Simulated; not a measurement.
# Molecular dynamics, with input and output: CH₅ClMgO (part 1 of 3)

The run: molecular dynamics of CH₅ClMgO. Method and program: RHF/def2-SVPD.

It belongs to a series of runs on one base structure; here: dynamics from the highest image of the converged band. Figures and captions count atoms from 1; the log counts them from 0 in places.

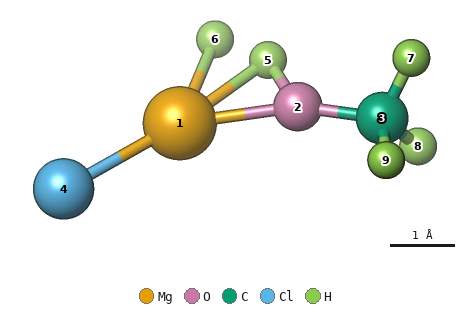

The starting structure (ball-and-stick view, seen at a tilt; atoms are numbered from 1 in the order of the input). Sticks mark near contacts.

Input file
```yaml
crystal:
  periodic: [false, false, false]
  atoms:
    - { symbol: Mg, position_ang: [-0.910842, 0.106542, 1.520099] }
    - { symbol: O, position_ang: [0.078665, -0.061226, -0.076144] }
    - { symbol: C, position_ang: [0.446745, 0.087612, -1.410007] }
    - { symbol: Cl, position_ang: [-2.747453, 0.782107, 2.584681] }
    - { symbol: H, position_ang: [0.726737, -0.5432, 0.856425] }
    - { symbol: H, position_ang: [0.774642, -0.760027, 1.860979] }
    - { symbol: H, position_ang: [0.74114, -0.871245, -1.839175] }
    - { symbol: H, position_ang: [1.282321, 0.782608, -1.508627] }
    - { symbol: H, position_ang: [-0.392056, 0.47693, -1.988132] }
basis:
  gaussian: { orbitals: def2-SVPD }
hamiltonian:
  xc: hf
md:
  timestep: 0.5
  n_steps: 200
  ensemble: nve
  temperature: 100.0
  initial_velocities: maxwell_boltzmann
  seed: 2247
```

Machine: 2 threads of Arm Neoverse V2, 24 GiB of memory available, shared host.

Launch command:
```bash
dft run input.yaml --threads 2 --pin off --max-ram 3072MiB --backend cpu --events-out ev --progress --plain --runs-dir out
```

What the program printed
```
Engine: dft, aarch64-unknown-linux-gnu
Functional definition: HF
  exchange = exact_x
  correlation = 0
1324 factors; integrals over basis functions are off by at most 3.5e-4 eV
mean field evaluation 1: about -21072.4806 eV, gradient 3.4e1 eV
mean field evaluation 2: about -21072.5708 eV, gradient 3.4e1 eV
mean field evaluation 4: about -21075.3977 eV, gradient 3.6e0 eV
mean field evaluation 8: about -21075.4483 eV, gradient 3.4e-4 eV
mean field -21075.44831267 eV, -774.5084400385 hartree, gradient 5.3e-5 eV, S^2 0.000000; 0 other end points of the search recorded, 0 dependent functions left out
the calculation of the forces begins
reference -21075.44831267 eV, -774.5084400385 hartree; 24, 24 occupied and 107, 107 virtual orbitals, 1324 factors
md step     0: t =     0.00 fs  T =   100.0 K  F+E_penalty+E_count = -21075.44831267 eV  E_kin = 0.090482 eV  conserved = -21075.35783067 eV  (34 SCF iters)
these checks for a lower state are left out or cut short: starts, cluster_reference, orbital_swaps, neighbouring_geometries, increment
1324 factors; integrals over basis functions are off by at most 3.6e-4 eV
mean field evaluation 16: about -21075.4444 eV, gradient 1.2e-2 eV
mean field -21075.44437320 eV, -774.5082952659 hartree, gradient 1.1e-5 eV, S^2 0.000000; 0 other end points of the search recorded, 0 dependent functions left out
the calculation of the forces begins
reference -21075.44437320 eV, -774.5082952659 hartree; 24, 24 occupied and 107, 107 virtual orbitals, 1324 factors
md step     1: t =     0.50 fs  T =    95.8 K  F+E_penalty+E_count = -21075.44437320 eV  E_kin = 0.086644 eV  conserved = -21075.35772948 eV  (37 SCF iters)
[... from here on the SCF iterations and repeated set-up lines of each step are left out, up to the last step ...]
md step     2: t =     1.00 fs  T =    84.4 K  F+E_penalty+E_count = -21075.43382795 eV  E_kin = 0.076332 eV  conserved = -21075.35749622 eV  (38 SCF iters)
md step     3: t =     1.50 fs  T =    69.7 K  F+E_penalty+E_count = -21075.42028944 eV  E_kin = 0.063077 eV  conserved = -21075.35721284 eV  (37 SCF iters)
md step     4: t =     2.00 fs  T =    56.6 K  F+E_penalty+E_count = -21075.40818265 eV  E_kin = 0.051212 eV  conserved = -21075.35697082 eV  (38 SCF iters)
md step     5: t =     2.50 fs  T =    49.1 K  F+E_penalty+E_count = -21075.40130239 eV  E_kin = 0.044459 eV  conserved = -21075.35684323 eV  (38 SCF iters)
md step     6: t =     3.00 fs  T =    49.5 K  F+E_penalty+E_count = -21075.40165718 eV  E_kin = 0.044794 eV  conserved = -21075.35686285 eV  (38 SCF iters)
md step     7: t =     3.50 fs  T =    57.4 K  F+E_penalty+E_count = -21075.40894927 eV  E_kin = 0.051936 eV  conserved = -21075.35701331 eV  (37 SCF iters)
md step     8: t =     4.00 fs  T =    70.3 K  F+E_penalty+E_count = -21075.42082672 eV  E_kin = 0.063589 eV  conserved = -21075.35723760 eV  (38 SCF iters)
md step     9: t =     4.50 fs  T =    84.4 K  F+E_penalty+E_count = -21075.43378480 eV  E_kin = 0.076328 eV  conserved = -21075.35745678 eV  (38 SCF iters)
md step    10: t =     5.00 fs  T =    96.0 K  F+E_penalty+E_count = -21075.44442411 eV  E_kin = 0.086833 eV  conserved = -21075.35759065 eV  (38 SCF iters)
md step    11: t =     5.50 fs  T =   103.0 K  F+E_penalty+E_count = -21075.45073023 eV  E_kin = 0.093153 eV  conserved = -21075.35757705 eV  (38 SCF iters)
md step    12: t =     6.00 fs  T =   105.7 K  F+E_penalty+E_count = -21075.45305133 eV  E_kin = 0.095660 eV  conserved = -21075.35739166 eV  (37 SCF iters)
md step    13: t =     6.50 fs  T =   107.6 K  F+E_penalty+E_count = -21075.45444434 eV  E_kin = 0.097374 eV  conserved = -21075.35707041 eV  (38 SCF iters)
md step    14: t =     7.00 fs  T =   114.2 K  F+E_penalty+E_count = -21075.46007757 eV  E_kin = 0.103361 eV  conserved = -21075.35671681 eV  (37 SCF iters)
md step    15: t =     7.50 fs  T =   131.7 K  F+E_penalty+E_count = -21075.47560992 eV  E_kin = 0.119131 eV  conserved = -21075.35647896 eV  (37 SCF iters)
md step    16: t =     8.00 fs  T =   164.1 K  F+E_penalty+E_count = -21075.50493901 eV  E_kin = 0.148444 eV  conserved = -21075.35649488 eV  (37 SCF iters)
md step    17: t =     8.50 fs  T =   211.5 K  F+E_penalty+E_count = -21075.54816231 eV  E_kin = 0.191326 eV  conserved = -21075.35683626 eV  (37 SCF iters)
md step    18: t =     9.00 fs  T =   268.7 K  F+E_penalty+E_count = -21075.60059600 eV  E_kin = 0.243111 eV  conserved = -21075.35748490 eV  (57 SCF iters)
md step    19: t =     9.50 fs  T =   325.9 K  F+E_penalty+E_count = -21075.65322476 eV  E_kin = 0.294894 eV  conserved = -21075.35833038 eV  (35 SCF iters)
md step    20: t =    10.00 fs  T =   370.8 K  F+E_penalty+E_count = -21075.69463541 eV  E_kin = 0.335496 eV  conserved = -21075.35913899 eV  (35 SCF iters)
md step    21: t =    10.50 fs  T =   392.7 K  F+E_penalty+E_count = -21075.71479601 eV  E_kin = 0.355290 eV  conserved = -21075.35950561 eV  (35 SCF iters)
md step    22: t =    11.00 fs  T =   389.1 K  F+E_penalty+E_count = -21075.71103371 eV  E_kin = 0.352056 eV  conserved = -21075.35897789 eV  (35 SCF iters)
md step    23: t =    11.50 fs  T =   371.8 K  F+E_penalty+E_count = -21075.69393457 eV  E_kin = 0.336374 eV  conserved = -21075.35756052 eV  (35 SCF iters)
md step    24: t =    12.00 fs  T =   364.5 K  F+E_penalty+E_count = -21075.68599819 eV  E_kin = 0.329791 eV  conserved = -21075.35620752 eV  (35 SCF iters)
md step    25: t =    12.50 fs  T =   388.0 K  F+E_penalty+E_count = -21075.70728026 eV  E_kin = 0.351061 eV  conserved = -21075.35621927 eV  (35 SCF iters)
md step    26: t =    13.00 fs  T =   441.7 K  F+E_penalty+E_count = -21075.75738529 eV  E_kin = 0.399654 eV  conserved = -21075.35773089 eV  (35 SCF iters)
md step    27: t =    13.50 fs  T =   502.2 K  F+E_penalty+E_count = -21075.81392501 eV  E_kin = 0.454435 eV  conserved = -21075.35948980 eV  (35 SCF iters)
md step    28: t =    14.00 fs  T =   541.4 K  F+E_penalty+E_count = -21075.85018772 eV  E_kin = 0.489876 eV  conserved = -21075.36031125 eV  (35 SCF iters)
md step    29: t =    14.50 fs  T =   544.5 K  F+E_penalty+E_count = -21075.85265314 eV  E_kin = 0.492642 eV  conserved = -21075.36001158 eV  (35 SCF iters)
md step    30: t =    15.00 fs  T =   514.7 K  F+E_penalty+E_count = -21075.82475274 eV  E_kin = 0.465700 eV  conserved = -21075.35905277 eV  (35 SCF iters)
md step    31: t =    15.50 fs  T =   467.2 K  F+E_penalty+E_count = -21075.78067800 eV  E_kin = 0.422745 eV  conserved = -21075.35793290 eV  (35 SCF iters)
md step    32: t =    16.00 fs  T =   420.9 K  F+E_penalty+E_count = -21075.73780917 eV  E_kin = 0.380846 eV  conserved = -21075.35696303 eV  (36 SCF iters)
md step    33: t =    16.50 fs  T =   392.5 K  F+E_penalty+E_count = -21075.71151397 eV  E_kin = 0.355185 eV  conserved = -21075.35632936 eV  (36 SCF iters)
md step    34: t =    17.00 fs  T =   393.1 K  F+E_penalty+E_count = -21075.71184172 eV  E_kin = 0.355645 eV  conserved = -21075.35619656 eV  (36 SCF iters)
md step    35: t =    17.50 fs  T =   424.5 K  F+E_penalty+E_count = -21075.74079251 eV  E_kin = 0.384070 eV  conserved = -21075.35672283 eV  (36 SCF iters)
md step    36: t =    18.00 fs  T =   477.6 K  F+E_penalty+E_count = -21075.79006958 eV  E_kin = 0.432128 eV  conserved = -21075.35794204 eV  (35 SCF iters)
md step    37: t =    18.50 fs  T =   532.3 K  F+E_penalty+E_count = -21075.84115983 eV  E_kin = 0.481624 eV  conserved = -21075.35953545 eV  (35 SCF iters)
md step    38: t =    19.00 fs  T =   564.1 K  F+E_penalty+E_count = -21075.87103343 eV  E_kin = 0.510385 eV  conserved = -21075.36064814 eV  (35 SCF iters)
md step    39: t =    19.50 fs  T =   558.5 K  F+E_penalty+E_count = -21075.86550283 eV  E_kin = 0.505327 eV  conserved = -21075.36017560 eV  (35 SCF iters)
md step    40: t =    20.00 fs  T =   526.9 K  F+E_penalty+E_count = -21075.83472189 eV  E_kin = 0.476770 eV  conserved = -21075.35795140 eV  (35 SCF iters)
md step    41: t =    20.50 fs  T =   505.6 K  F+E_penalty+E_count = -21075.81334846 eV  E_kin = 0.457508 eV  conserved = -21075.35584008 eV  (35 SCF iters)
md step    42: t =    21.00 fs  T =   526.4 K  F+E_penalty+E_count = -21075.83247578 eV  E_kin = 0.476316 eV  conserved = -21075.35615932 eV  (35 SCF iters)
md step    43: t =    21.50 fs  T =   584.5 K  F+E_penalty+E_count = -21075.88737093 eV  E_kin = 0.528823 eV  conserved = -21075.35854818 eV  (35 SCF iters)
md step    44: t =    22.00 fs  T =   643.1 K  F+E_penalty+E_count = -21075.94240715 eV  E_kin = 0.581869 eV  conserved = -21075.36053826 eV  (35 SCF iters)
md step    45: t =    22.50 fs  T =   668.7 K  F+E_penalty+E_count = -21075.96577863 eV  E_kin = 0.605022 eV  conserved = -21075.36075657 eV  (35 SCF iters)
md step    46: t =    23.00 fs  T =   653.5 K  F+E_penalty+E_count = -21075.95100757 eV  E_kin = 0.591323 eV  conserved = -21075.35968425 eV  (35 SCF iters)
md step    47: t =    23.50 fs  T =   611.9 K  F+E_penalty+E_count = -21075.91198243 eV  E_kin = 0.553654 eV  conserved = -21075.35832799 eV  (35 SCF iters)
md step    48: t =    24.00 fs  T =   565.0 K  F+E_penalty+E_count = -21075.86848433 eV  E_kin = 0.511178 eV  conserved = -21075.35730594 eV  (34 SCF iters)
md step    49: t =    24.50 fs  T =   529.9 K  F+E_penalty+E_count = -21075.83622642 eV  E_kin = 0.479437 eV  conserved = -21075.35678947 eV  (35 SCF iters)
md step    50: t =    25.00 fs  T =   515.8 K  F+E_penalty+E_count = -21075.82344881 eV  E_kin = 0.466710 eV  conserved = -21075.35673853 eV  (35 SCF iters)
md step    51: t =    25.50 fs  T =   523.8 K  F+E_penalty+E_count = -21075.83104235 eV  E_kin = 0.473956 eV  conserved = -21075.35708616 eV  (55 SCF iters)
md step    52: t =    26.00 fs  T =   547.8 K  F+E_penalty+E_count = -21075.85346585 eV  E_kin = 0.495664 eV  conserved = -21075.35780205 eV  (35 SCF iters)
md step    53: t =    26.50 fs  T =   575.4 K  F+E_penalty+E_count = -21075.87944961 eV  E_kin = 0.520610 eV  conserved = -21075.35884008 eV  (35 SCF iters)
md step    54: t =    27.00 fs  T =   589.5 K  F+E_penalty+E_count = -21075.89330811 eV  E_kin = 0.533348 eV  conserved = -21075.35995962 eV  (35 SCF iters)
md step    55: t =    27.50 fs  T =   573.5 K  F+E_penalty+E_count = -21075.87945712 eV  E_kin = 0.518949 eV  conserved = -21075.36050774 eV  (35 SCF iters)
md step    56: t =    28.00 fs  T =   523.0 K  F+E_penalty+E_count = -21075.83276482 eV  E_kin = 0.473198 eV  conserved = -21075.35956634 eV  (35 SCF iters)
md step    57: t =    28.50 fs  T =   457.7 K  F+E_penalty+E_count = -21075.77119764 eV  E_kin = 0.414159 eV  conserved = -21075.35703877 eV  (35 SCF iters)
md step    58: t =    29.00 fs  T =   419.7 K  F+E_penalty+E_count = -21075.73460997 eV  E_kin = 0.379763 eV  conserved = -21075.35484647 eV  (35 SCF iters)
md step    59: t =    29.50 fs  T =   442.1 K  F+E_penalty+E_count = -21075.75544665 eV  E_kin = 0.400001 eV  conserved = -21075.35544538 eV  (35 SCF iters)
md step    60: t =    30.00 fs  T =   515.2 K  F+E_penalty+E_count = -21075.82455787 eV  E_kin = 0.466122 eV  conserved = -21075.35843605 eV  (35 SCF iters)
md step    61: t =    30.50 fs  T =   592.4 K  F+E_penalty+E_count = -21075.89699326 eV  E_kin = 0.535991 eV  conserved = -21075.36100200 eV  (35 SCF iters)
md step    62: t =    31.00 fs  T =   630.5 K  F+E_penalty+E_count = -21075.93190502 eV  E_kin = 0.570455 eV  conserved = -21075.36144962 eV  (35 SCF iters)
md step    63: t =    31.50 fs  T =   617.6 K  F+E_penalty+E_count = -21075.91899271 eV  E_kin = 0.558788 eV  conserved = -21075.36020434 eV  (35 SCF iters)
md step    64: t =    32.00 fs  T =   570.5 K  F+E_penalty+E_count = -21075.87462450 eV  E_kin = 0.516210 eV  conserved = -21075.35841457 eV  (35 SCF iters)
md step    65: t =    32.50 fs  T =   517.6 K  F+E_penalty+E_count = -21075.82527195 eV  E_kin = 0.468364 eV  conserved = -21075.35690789 eV  (35 SCF iters)
md step    66: t =    33.00 fs  T =   484.3 K  F+E_penalty+E_count = -21075.79425793 eV  E_kin = 0.438213 eV  conserved = -21075.35604487 eV  (36 SCF iters)
md step    67: t =    33.50 fs  T =   485.6 K  F+E_penalty+E_count = -21075.79530881 eV  E_kin = 0.439401 eV  conserved = -21075.35590785 eV  (35 SCF iters)
md step    68: t =    34.00 fs  T =   524.1 K  F+E_penalty+E_count = -21075.83067823 eV  E_kin = 0.474207 eV  conserved = -21075.35647096 eV  (35 SCF iters)
md step    69: t =    34.50 fs  T =   589.8 K  F+E_penalty+E_count = -21075.89137509 eV  E_kin = 0.533707 eV  conserved = -21075.35766814 eV  (35 SCF iters)
md step    70: t =    35.00 fs  T =   662.2 K  F+E_penalty+E_count = -21075.95847356 eV  E_kin = 0.599140 eV  conserved = -21075.35933398 eV  (35 SCF iters)
md step    71: t =    35.50 fs  T =   713.3 K  F+E_penalty+E_count = -21076.00641190 eV  E_kin = 0.645407 eV  conserved = -21075.36100528 eV  (35 SCF iters)
md step    72: t =    36.00 fs  T =   717.6 K  F+E_penalty+E_count = -21076.01106409 eV  E_kin = 0.649338 eV  conserved = -21075.36172595 eV  (35 SCF iters)
md step    73: t =    36.50 fs  T =   667.8 K  F+E_penalty+E_count = -21075.96461780 eV  E_kin = 0.604232 eV  conserved = -21075.36038587 eV  (35 SCF iters)
md step    74: t =    37.00 fs  T =   589.7 K  F+E_penalty+E_count = -21075.89072201 eV  E_kin = 0.533580 eV  conserved = -21075.35714179 eV  (35 SCF iters)
md step    75: t =    37.50 fs  T =   535.8 K  F+E_penalty+E_count = -21075.83935152 eV  E_kin = 0.484813 eV  conserved = -21075.35453820 eV  (35 SCF iters)
md step    76: t =    38.00 fs  T =   545.8 K  F+E_penalty+E_count = -21075.84902045 eV  E_kin = 0.493830 eV  conserved = -21075.35519048 eV  (36 SCF iters)
md step    77: t =    38.50 fs  T =   610.3 K  F+E_penalty+E_count = -21075.91042198 eV  E_kin = 0.552219 eV  conserved = -21075.35820301 eV  (35 SCF iters)
md step    78: t =    39.00 fs  T =   682.9 K  F+E_penalty+E_count = -21075.97846178 eV  E_kin = 0.617892 eV  conserved = -21075.36056987 eV  (35 SCF iters)
md step    79: t =    39.50 fs  T =   722.8 K  F+E_penalty+E_count = -21076.01489104 eV  E_kin = 0.653992 eV  conserved = -21075.36089858 eV  (35 SCF iters)
md step    80: t =    40.00 fs  T =   719.7 K  F+E_penalty+E_count = -21076.01100565 eV  E_kin = 0.651214 eV  conserved = -21075.35979151 eV  (35 SCF iters)
md step    81: t =    40.50 fs  T =   688.5 K  F+E_penalty+E_count = -21075.98120493 eV  E_kin = 0.622926 eV  conserved = -21075.35827933 eV  (35 SCF iters)
md step    82: t =    41.00 fs  T =   653.1 K  F+E_penalty+E_count = -21075.94790237 eV  E_kin = 0.590905 eV  conserved = -21075.35699780 eV  (36 SCF iters)
md step    83: t =    41.50 fs  T =   635.2 K  F+E_penalty+E_count = -21075.93100221 eV  E_kin = 0.574781 eV  conserved = -21075.35622137 eV  (55 SCF iters)
md step    84: t =    42.00 fs  T =   648.4 K  F+E_penalty+E_count = -21075.94277287 eV  E_kin = 0.586689 eV  conserved = -21075.35608414 eV  (36 SCF iters)
md step    85: t =    42.50 fs  T =   694.7 K  F+E_penalty+E_count = -21075.98529553 eV  E_kin = 0.628615 eV  conserved = -21075.35668082 eV  (36 SCF iters)
md step    86: t =    43.00 fs  T =   763.7 K  F+E_penalty+E_count = -21076.04904600 eV  E_kin = 0.691040 eV  conserved = -21075.35800615 eV  (36 SCF iters)
md step    87: t =    43.50 fs  T =   833.0 K  F+E_penalty+E_count = -21076.11351433 eV  E_kin = 0.753751 eV  conserved = -21075.35976319 eV  (35 SCF iters)
md step    88: t =    44.00 fs  T =   874.8 K  F+E_penalty+E_count = -21076.15264946 eV  E_kin = 0.791507 eV  conserved = -21075.36114283 eV  (35 SCF iters)
md step    89: t =    44.50 fs  T =   869.6 K  F+E_penalty+E_count = -21076.14781798 eV  E_kin = 0.786860 eV  conserved = -21075.36095816 eV  (35 SCF iters)
md step    90: t =    45.00 fs  T =   824.6 K  F+E_penalty+E_count = -21076.10489374 eV  E_kin = 0.746159 eV  conserved = -21075.35873463 eV  (35 SCF iters)
```

The run behind this (9 atoms in its input) took 5.8 min (wall time) on 2 threads of Arm Neoverse V2. The machine was shared, so the time is rough. The program was a development build.
